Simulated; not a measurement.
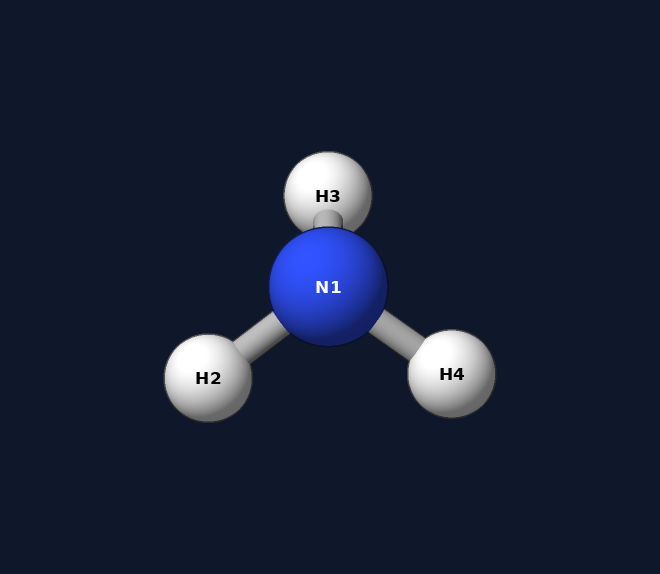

The questions are on Mulliken charges. The computed structure is the end point of a PBE0-D4/def2-TZVP optimisation. No frequency run is at hand to confirm it as a minimum. Level of theory: RKS PBE0-D4/def2-TZVP.

Give the Mulliken charges atom by atom.

| atom | value (e) |
| --- | --- |
| N1 | −0.70 |
| H2 | 0.23 |
| H3 | 0.23 |
| H4 | 0.23 |

Mulliken values depend strongly on the basis set and can even reverse the polarity of a bond.

The PBE0-D4/def2-TZVP relaxation behind this (4 atoms in its input) needed 1 s of wall time on 2 threads of Arm Neoverse V2. The host was shared, and the program was a development build.
